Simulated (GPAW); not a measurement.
Atomisation calculation, with input and output: C₂H₄Zn

C₂H₄Zn, computed with LDA (PW92)/plane waves, scalar-relativistic datasets (GPAW 26.7.0).

The geometry comes from this level: GFN2-xTB.

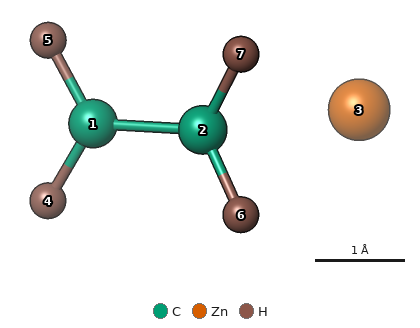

The input geometry (ball-and-stick view, seen on its broad side; atoms are numbered from 1 in the order of the input). Sticks mark near contacts. Bond lengths as drawn: C–C 1.34 Å and C–H 1.08 Å.

The input (run.py)
```python
from ase import Atoms
from gpaw import GPAW, PW

atoms = Atoms(['C', 'C', 'Zn', 'H', 'H', 'H', 'H'],
    positions=[[ -0.733150,   0.316100,  -0.501700],
               [  0.343150,   0.254350,   0.294920],
               [  1.215540,  -2.004440,   0.609900],
               [ -1.731100,   0.196810,  -0.115120],
               [ -0.641550,   0.411870,  -1.570410],
               [  0.228600,   0.303320,   1.368650],
               [  1.318510,   0.521990,  -0.086230]])
atoms.center(vacuum=4.5)

calc = GPAW(mode={'name': 'pw', 'ecut': 300},
            maxiter=100,
            xc='LDA',
            symmetry='off',
            txt='-')
atoms.calc = calc

e = atoms.get_potential_energy()
e_mol = {'LDA': e}

e_atom = {}
for symbol in sorted(set(atoms.symbols)):
    atom = Atoms(symbol, cell=atoms.cell, pbc=atoms.pbc)
    atom.center()
    atom.calc = GPAW(mode=PW(300),
                     xc='LDA',
                     maxiter=150,
                     symmetry='off',
                     hund=True,
                     txt=f'{symbol}_atom.txt')
    e = atom.get_potential_energy()
    e_atom[symbol] = {'LDA': e}

atomisation = {xc: sum(e_atom[x][xc] for x in atoms.symbols) - e_mol[xc] for xc in e_mol}
for xc, de in atomisation.items():
    print(f'{xc:32} {de:9.3f} eV')
```

Run on 1 thread of Arm Neoverse V2, 24 GiB of memory available, shared host.

Run as:
```bash
python run.py
```

The program's output
```
__  _  _
 | _ |_)|_||  |
 |__||  | ||/\| - 26.7.0

units:  Angstrom and eV
cores:  1
OpenMP: False

Versions:
  Python: 3.12.14
  ASE:    3.29.0
  Numpy:  2.5.5
  Scipy:  1.18.1
  Libxc:  7.0.0

        _gpaw.cpython-312-aarch64-linux-gnu.so

Input parameters:
  mode=PW(ecut=300),
  maxiter=100,
  symmetry=Symmetry(point_group=False, time_reversal=False),
  xc=XC(name='LDA')

Diagonalizing LCAO Hamiltonian
Converting LCAO to pw mode
        .-----------------------------.
       /|                             |
      / |                             |
     /  |                             |
    /   |                             |
   /    |                             |
  /     |                             |
 *      |                             |
 |      |                             |
 |      |            H                |
 |      |       H    C  H             |
 |      |          C  Zn              |
 |      |          H                  |
 |      |                             |
 |      |                             |
 |      .-----------------------------.
 |     /                             /
 |    /                             /
 |   /                             /
 |  /                             /
 | /                             /
 |/                             /
 *-----------------------------*

Atoms  # Å, Bohr magnetons
|   | symbol |        x |        y |        z |    initial magnetic moments |
|---|--------|----------|----------|----------|-----------------------------|
| 0 |      C | 5.497950 | 6.820540 | 5.568710 | ( 0.0000,  0.0000,  0.0000) |
| 1 |      C | 6.574250 | 6.758790 | 6.365330 | ( 0.0000,  0.0000,  0.0000) |
| 2 |     Zn | 7.446640 | 4.500000 | 6.680310 | ( 0.0000,  0.0000,  0.0000) |
| 3 |      H | 4.500000 | 6.701250 | 5.955290 | ( 0.0000,  0.0000,  0.0000) |
| 4 |      H | 5.589550 | 6.916310 | 4.500000 | ( 0.0000,  0.0000,  0.0000) |
| 5 |      H | 6.459700 | 6.807760 | 7.439060 | ( 0.0000,  0.0000,  0.0000) |
| 6 |      H | 7.549610 | 7.026430 | 5.984180 | ( 0.0000,  0.0000,  0.0000) |

Unit cell  # Å
| periodic |         x |         y |         z |   lengths |    angles |
|----------|-----------|-----------|-----------|-----------|-----------|
|       no | 12.049610 |  0.000000 |  0.000000 | 12.049610 | 90.000000 |
|       no |  0.000000 | 11.526430 |  0.000000 | 11.526430 | 90.000000 |
|       no |  0.000000 |  0.000000 | 11.939060 | 11.939060 | 90.000000 |

Number of symmetries: 1
Symmetry operations  # r_c * U_cc + t_c -> r_c
|   | kind |            matrix            |
|---|------|------------------------------|
| 0 |  E   |  1, 0, 0,  0, 1, 0,  0, 0, 1 |

BZ-sampling:
  Number of BZ points: 1
  Number of IBZ points: 1

  Monkhorst-Pack size: [1, 1, 1]
  Monkhorst-Pack shift: [0, 0, 0]

K-points  # in reciprocal-cell coordinates
|   |                                coordinates |     weight |
|---|--------------------------------------------|------------|
| 0 | (  0.00000000,   0.00000000,   0.00000000) | 1.00000000 |

Plane wave coefficients: 9768
Cutoff: 300.0 eV

Spin-components: 1 (collinear spins)
Bands:           19
Projectors:      28
Spin-degeneracy: 2
Datatype:        float64

  Storage: CPU
  Wave functions: 2_969_472 bytes (2_969_472 per core)
  Projectors: 4_688_640 bytes (4_688_640 per core)

Parallelization:
  kpt:    1
  domain: 1
  band:   1

Density:
  Valence electrons: 24.0
  Components: 1
  Grid points: [49 48 48]
  Charge: 0.0  # |e|

Potential:
  Grid points: [49 48 48]

species:
  C:
    name:    Carbon
    Z:       6.0
    valence: 4
    core:    2
    charge:  0.0  # [|e|]
    file:    C.LDA.gz
    compensation charges:
      type: gauss
      rc: 0.20  # [Å]
      lmax: 2
    cutoffs:
      filter: 1.14  # [Å]
      core: 1.14  # [Å]
    projectors
    | kind |    occ | energy [eV] | rcut [Å] |
    |------|--------|-------------|----------|
    |   2s |  2.000 |     -13.639 |    0.635 |
    |   2p |  2.000 |      -5.414 |    0.635 |
    |    s |        |      13.573 |    0.635 |
    |    p |        |      21.797 |    0.635 |
    |    d |        |       0.000 |    0.635 |

    Using partial waves for C as LCAO basis

  Zn:
    name:    Zinc
    Z:       30.0
    valence: 12
    core:    18
    charge:  0.0  # [|e|]
    file:    Zn.LDA.gz
    compensation charges:
      type: gauss
      rc: 0.37  # [Å]
      lmax: 2
    cutoffs:
      filter: 2.14  # [Å]
      core: 2.28  # [Å]
    projectors
    | kind |    occ | energy [eV] | rcut [Å] |
    |------|--------|-------------|----------|
    |   4s |  2.000 |      -6.218 |    1.286 |
    |   4p |  0.000 |      -1.230 |    1.270 |
    |   3d | 10.000 |     -10.426 |    1.180 |
    |    s |        |      20.994 |    1.286 |
    |    p |        |      25.981 |    1.270 |
    |    d |        |      16.786 |    1.180 |

    Using partial waves for Zn as LCAO basis

  H:
    name:    Hydrogen
    Z:       1.0
    valence: 1
    core:    0
    charge:  0.0  # [|e|]
    file:    H.LDA.gz
    compensation charges:
      type: gauss
      rc: 0.15  # [Å]
      lmax: 2
    cutoffs:
      filter: 0.85  # [Å]
      core: 0.53  # [Å]
    projectors
    | kind |    occ | energy [eV] | rcut [Å] |
    |------|--------|-------------|----------|
    |   1s |  1.000 |      -6.353 |    0.476 |
    |    s |        |      20.858 |    0.476 |
    |    p |        |       0.000 |    0.476 |

    Using partial waves for H as LCAO basis

Reference energy: -50874.022613  # eV

eigensolver:
  PPCG
  Converge bands: occupied
  niter=2

density mixing:
  MSR1-Mixer
  Pratt-step length: 0.05
  Maximum mixing coefficient: 0.75
  Old densities: 10
  SVD Regularization: 0.005
  Good broyden scale: 1.0
  Trust region scale: 1.0
  Backstep threshold: 4.0
  History deletion threshold: 6.0
  Fourier metric: weight=20.0, sigma=0.015

occupation numbers:
  # Zero width

poisson solver:
  ecut: 2400.0  # eV

xc functional:
  name: None

Initialization done in: 0.574 s

convergence criteria:
- Maximum [total energy] change in last 3 cyles: 0.0005 eV / valence electron
- Maximum integral of absolute [dens]ity change: 0.0001 electrons / valence electron
- Maximum integral of absolute [eigenst]ate change: 4e-08 eV^2 / valence electron
maximum number of iterations: 100

SCF iterations
|iter     |     time |      energy | eigst |  dens |
|---------|----------|-------------|-------|-------|
|iter:   1| 00:00:00 |  -36.023488 | +0.43 |       |
|iter:   2| 00:00:01 |  -34.697983 | -1.05 | -0.73 |
|iter:   3| 00:00:01 |  -32.020728 | -1.04 | -0.83 |
|iter:   4| 00:00:02 |  -31.407927 | -1.45 | -1.17 |
|iter:   5| 00:00:02 |  -31.361192 | -2.70 | -1.67 |
|iter:   6| 00:00:03 |  -31.354817 | -2.19 | -2.09 |
|iter:   7| 00:00:03 |  -31.354568c| -3.33 | -2.61 |
|iter:   8| 00:00:04 |  -31.354536c| -5.06 | -2.96 |
|iter:   9| 00:00:05 |  -31.354527c| -5.65 | -3.45 |
|iter:  10| 00:00:05 |  -31.354525c| -6.56 | -3.73 |
|iter:  11| 00:00:06 |  -31.354525c| -7.08 | -4.54c|
|iter:  12| 00:00:06 |  -31.354525c| -7.48c| -5.00c|

Converged in 12 steps
SCF loop duration: 5.907 s (0.492 s/step)
Energy contributions relative to reference atoms: (reference = -50874.022613)

Energy contributions:
  Kinetic:          32.917400
  Coulomb:         -34.131386
  Zero:              0.102087
  External:          0.000000
  Xc:              -30.242626
  Entropy:           0.000000
  Spinorbit:         0.000000
  ----------------------------
  Free energy:     -31.354525
  Extrapolated:    -31.354525

dipole moment: (-0.133206, 0.229284, -0.065556)  # |e|*Ang

Fermi level: -3.406
Eigenvalues  # (at kpt = [0.000, 0.000, 0.000])
| band index |      eig [eV] | occ [0-2] |
|------------|---------------|-----------|
|          0 |       -19.042 |     2.000 |
|        ... |               |           |
|          4 |        -9.904 |     2.000 |
|          5 |        -9.858 |     2.000 |
|          6 |        -9.848 |     2.000 |
|          7 |        -9.833 |     2.000 |
|          8 |        -9.767 |     2.000 |
|          9 |        -8.506 |     2.000 |
|         10 |        -7.692 |     2.000 |
|         11 |        -4.994 |     2.000 |
|         12 |        -1.818 |     0.000 |
|         13 |        -0.868 |     0.000 |
|         14 |        -0.827 |     0.000 |
|         15 |        -0.269 |     0.000 |
|         16 |         0.348 |     0.000 |
|         17 |         0.680 |     0.000 |
|         18 |         0.777 |     0.000 |

Gap: 3.176 eV
Transition (v -> c):
  (s=0, k=0, n=11, [0.00, 0.00, 0.00]) -> (s=0, k=0, n=12, [0.00, 0.00, 0.00])
No difference between direct/indirect transitions
vacuum-level: 0.256  # V
LDA                                 26.781 eV
```

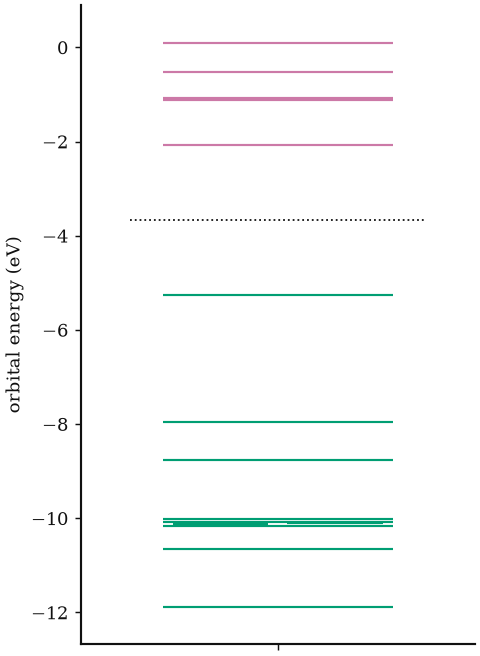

Orbital energies near the frontier; the dotted line parts filled from empty levels, and levels within 0.02 eV of each other stand side by side. Highest filled −5.25 eV, lowest empty −2.07 eV, 3.18 eV apart.

Summary

```tsv
quantity	value
outcome	converged
energy relative to the program's reference atoms	−31.3545 eV
atomisation energy	26.781 eV
HOMO	−5.25 eV
LUMO	−2.07 eV
dipole moment	1.31 D
wall time	16 s
peak memory	0.52 GiB
```
